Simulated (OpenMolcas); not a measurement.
Te2 (charge −2): single-point calculation (part 2 of 2)

The same run, continued: Te2, charge −2; MP2/cc-pVDZ-PP, RHF (OpenMolcas 26.06). The geometry comes from this level: GFN2-xTB.

Geometry of the input (Å):
```
Te 1.0475  0.3561  0.8960
Te -1.0475  -0.3561  -0.8960
```

**Output, continued**
```
   12   -1.5078    2.0000         14 TE1    3d2-   (-0.462),    16 TE1    3d1-   (-0.408),    22 TE1    3d2+   ( 0.288),    37 TE2    3d2-   ( 0.462),
                                  39 TE2    3d1-   ( 0.408),    45 TE2    3d2+   (-0.288),

   13   -1.5062    2.0000         16 TE1    3d1-   ( 0.298),    18 TE1    3d0    ( 0.471),    22 TE1    3d2+   (-0.423),    39 TE2    3d1-   ( 0.298),
                                  41 TE2    3d0    ( 0.471),    45 TE2    3d2+   (-0.423),

   14   -1.5062    2.0000         14 TE1    3d2-   ( 0.473),    16 TE1    3d1-   ( 0.302),    18 TE1    3d0    (-0.370),    37 TE2    3d2-   ( 0.473),
                                  39 TE2    3d1-   ( 0.302),    41 TE2    3d0    (-0.370),

   15   -1.4949    2.0000         14 TE1    3d2-   (-0.392),    16 TE1    3d1-   ( 0.531),    37 TE2    3d2-   (-0.392),    39 TE2    3d1-   ( 0.531),

   16   -1.4949    2.0000         14 TE1    3d2-   ( 0.247),    18 TE1    3d0    ( 0.366),    20 TE1    3d1+   (-0.349),    22 TE1    3d2+   ( 0.426),
                                  37 TE2    3d2-   ( 0.247),    41 TE2    3d0    ( 0.366),    43 TE2    3d1+   (-0.349),    45 TE2    3d2+   ( 0.426),

   17   -1.4948    2.0000         16 TE1    3d1-   (-0.364),    20 TE1    3d1+   ( 0.332),    22 TE1    3d2+   (-0.446),    39 TE2    3d1-   ( 0.364),
                                  43 TE2    3d1+   (-0.332),    45 TE2    3d2+   ( 0.446),

   18   -1.4948    2.0000         14 TE1    3d2-   (-0.448),    16 TE1    3d1-   ( 0.388),    18 TE1    3d0    (-0.304),    37 TE2    3d2-   ( 0.448),
                                  39 TE2    3d1-   (-0.388),    41 TE2    3d0    ( 0.304),

   19   -0.3851    2.0000          3 TE1    1s     ( 0.630),    26 TE2    1s     ( 0.630),

   20   -0.2880    2.0000          3 TE1    1s     (-0.672),    26 TE2    1s     ( 0.672),

   21    0.0380    2.0000          6 TE1    2px    (-0.432),    12 TE1    2pz    (-0.370),    29 TE2    2px    ( 0.432),    35 TE2    2pz    ( 0.370),

   22    0.0528    2.0000          9 TE1    2py    ( 0.538),    32 TE2    2py    ( 0.538),

   23    0.0528    2.0000          6 TE1    2px    (-0.359),    12 TE1    2pz    ( 0.425),    29 TE2    2px    (-0.359),    35 TE2    2pz    ( 0.425),

   24    0.1207    2.0000          9 TE1    2py    (-0.565),    32 TE2    2py    ( 0.565),

   25    0.1207    2.0000          6 TE1    2px    ( 0.381),    12 TE1    2pz    (-0.442),    29 TE2    2px    (-0.381),    35 TE2    2pz    ( 0.442),

   26    0.4197    0.0000          3 TE1    1s     ( 0.274),     4 TE1    1s     (-0.260),     6 TE1    2px    ( 0.291),     7 TE1    2px    ( 0.514),
                                  13 TE1    2pz    ( 0.440),    26 TE2    1s     (-0.274),    27 TE2    1s     ( 0.260),    29 TE2    2px    ( 0.291),
                                  30 TE2    2px    ( 0.514),    36 TE2    2pz    ( 0.440),

   27    0.8093    0.0000          6 TE1    2px    (-0.785),     7 TE1    2px    ( 0.901),    12 TE1    2pz    (-0.671),    13 TE1    2pz    ( 0.771),
                                  29 TE2    2px    ( 0.785),    30 TE2    2px    (-0.901),    35 TE2    2pz    ( 0.671),    36 TE2    2pz    (-0.771),

   28    0.8119    0.0000          2 TE1    1s     (-0.893),     3 TE1    1s     ( 1.005),     4 TE1    1s     ( 1.785),    25 TE2    1s     (-0.893),
                                  26 TE2    1s     ( 1.005),    27 TE2    1s     ( 1.785),

   29    0.8524    0.0000          3 TE1    1s     (-0.622),     4 TE1    1s     (-0.946),     6 TE1    2px    ( 1.004),     7 TE1    2px    (-1.126),
                                  12 TE1    2pz    ( 0.859),    13 TE1    2pz    (-0.963),    26 TE2    1s     ( 0.622),    27 TE2    1s     ( 0.946),
                                  29 TE2    2px    ( 1.004),    30 TE2    2px    (-1.126),    35 TE2    2pz    ( 0.859),    36 TE2    2pz    (-0.963),

   30    0.8684    0.0000          6 TE1    2px    ( 0.218),     9 TE1    2py    (-0.241),    15 TE1    3d2-   (-0.236),    17 TE1    3d1-   (-0.368),
                                  19 TE1    3d0    (-0.332),    23 TE1    3d2+   ( 0.424),    29 TE2    2px    ( 0.218),    32 TE2    2py    (-0.241),
                                  38 TE2    3d2-   ( 0.236),    40 TE2    3d1-   ( 0.368),    42 TE2    3d0    ( 0.332),    46 TE2    3d2+   (-0.424),

   31    0.8684    0.0000          9 TE1    2py    ( 0.254),    15 TE1    3d2-   ( 0.412),    19 TE1    3d0    (-0.486),    32 TE2    2py    ( 0.254),
                                  38 TE2    3d2-   (-0.412),    42 TE2    3d0    ( 0.486),

   32    0.9136    0.0000          9 TE1    2py    ( 1.648),    10 TE1    2py    (-1.686),    32 TE2    2py    ( 1.648),    33 TE2    2py    (-1.686),

   33    0.9136    0.0000          6 TE1    2px    (-1.148),     7 TE1    2px    ( 1.175),    12 TE1    2pz    ( 1.258),    13 TE1    2pz    (-1.287),
                                  29 TE2    2px    (-1.148),    30 TE2    2px    ( 1.175),    35 TE2    2pz    ( 1.258),    36 TE2    2pz    (-1.287),

--

++    Molecular charges:
      ------------------

      Mulliken charges per centre and basis function type
      ---------------------------------------------------

                TE1     TE2
      1s       3.9452  3.9452
      2px      3.4746  3.4746
      2pz      3.6138  3.6138
      2py      3.9335  3.9335
      3d2+     2.0059  2.0059
      3d1+     2.0133  2.0133
      3d0      2.0049  2.0049
      3d1-     2.0038  2.0038
      3d2-     2.0051  2.0051
      Total   25.0000 25.0000

      N-E     -1.0000 -1.0000

      Total electronic charge=   50.000000

      Total            charge=   -2.000000
--

++    Molecular properties:
      ---------------------

      Charge (e):
                      =   -2.0000
      Dipole Moment (debye):
      Origin of the operator (angstrom)=   -0.0000   -0.0000   -0.0000
                   X= -6.2482E-13               Y= -1.9291E-13               Z= -5.7370E-13           Total=  8.6991E-13
      Center of Charge (angstrom)
                     X=    0.00000000               Y=    0.00000000               Z=    0.00000000
      Quadrupole Moment (debye*angstrom):
      Origin of the operator (angstrom)=   -0.0000   -0.0000   -0.0000
                  XX= -7.7204E+01              XY= -2.9722E+00              XZ= -7.4774E+00              YY= -6.9472E+01
                  YZ= -2.5423E+00              ZZ= -7.4858E+01
      In traceless form (debye*angstrom)
                  XX= -5.0387E+00              XY= -4.4583E+00              XZ= -1.1216E+01              YY=  6.5583E+00
                  YZ= -3.8135E+00              ZZ= -1.5196E+00
--

--- Stop Module: scf /rc=_RC_ALL_IS_WELL_ ---

--- Start Module: mbpt2 ---

                                               &MBPT2

                       available to each process: 1.9 GB of memory, 1 thread

WARNING!
Default frozen orbitals as non valence orbitals is overwritten by user input.
Default values:   0

      Cartesian coordinates in angstrom:
      -----------------------------------------------------
      No.  Label        X            Y            Z
      -----------------------------------------------------
       1   TE1        1.04747000   0.35614000   0.89596000
       2   TE2       -1.04747000  -0.35614000  -0.89596000
      -----------------------------------------------------
      Nuclear repulsion energy =  107.05107204

      Contents of RUNFILE file:
      -------------------------

      Symmetry species                           1
                                                 a
      Number of basis functions                 46
      Frozen occupied orbitals                   9
      Active occupied orbitals                  16
      Active external orbitals                  21
      Deleted external orbitals                  0

      Reference numbers of frozen occupied orbitals according to the original input sequence
      symmetry species 1                        1  2  3  4  5  6  7  8  9

      Energies of the active occupied orbitals

      symmetry species 1                    -1.509167     -1.507844     -1.507844     -1.506167     -1.506167
                                            -1.494928     -1.494928     -1.494789     -1.494789     -0.385122
                                            -0.287972      0.037959      0.052835      0.052835      0.120721
                                             0.120721

      Energies of the active external orbitals

      symmetry species 1                     0.419717      0.809349      0.811937      0.852404      0.868448
                                             0.868448      0.913558      0.913558      0.927018      0.927018
                                             0.951963      0.951963      0.962436      0.998438      0.998438
                                             1.114935      1.142584      1.142584      1.434605     55.162382
                                            55.193352

      ********************************************************************************************************
      *                                               Results                                                *
      ********************************************************************************************************

 Conventional algorithm used...

       SCF energy                           =     -533.9254285671 a.u.
       Second-order correlation energy      =       -0.2221612440 a.u.

       Total energy                         =     -534.1475898110 a.u.
       Reference weight ( Cref**2 )         =        0.89136

::    Total MBPT2 energy                             -534.1475898110

       Zeroth-order energy (E0)             =       -6.1021155841 a.u.

       Shanks-type energy S1(E)             =     -534.1476833582 a.u.

       Data processing and timing information:

       Section                                              time(sec)
                                                          CPU  Elapsed

      Input data processing                              0.02      0.03
      Transformation of integrals                        0.02      0.04
      MBPT2 calculations (BJAI)                          0.00      0.00
      Total MBPT2 calculations                           0.04      0.07

--- Stop Module: mbpt2 /rc=_RC_ALL_IS_WELL_ ---

.##################.
.# Happy landing! #.
.##################.

    Timing: Wall=1.92 User=1.48 System=0.43
```

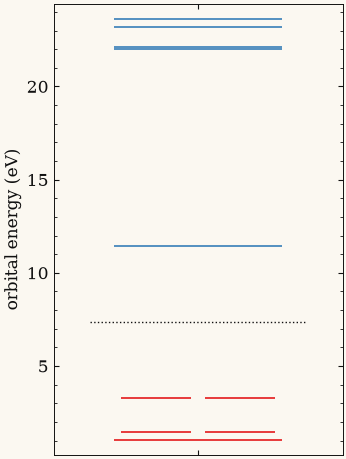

Fig. 1: Orbital energies near the frontier (SCF reference); the dotted line parts filled from empty levels, and levels within 0.02 eV of each other stand side by side. Highest filled 3.29 eV, lowest empty 11.42 eV, 8.13 eV apart.

**Results in brief**

- outcome: converged
- total energy: −534.147590 hartree
- SCF energy: −533.925429 hartree
- MP2 energy: −534.147590 hartree
- correlation energy: −0.222161 hartree
- basis functions: 46
- HOMO of the SCF reference: 3.29 eV
- LUMO of the SCF reference: 11.42 eV
- hardware: 1 thread of Arm Neoverse V1, 24 GiB of memory available, shared host
- wall time: 2.1 s
- peak memory: 0.38 GiB

**Notes**

Settings noted for this run: frozen set to 9 (from 8).
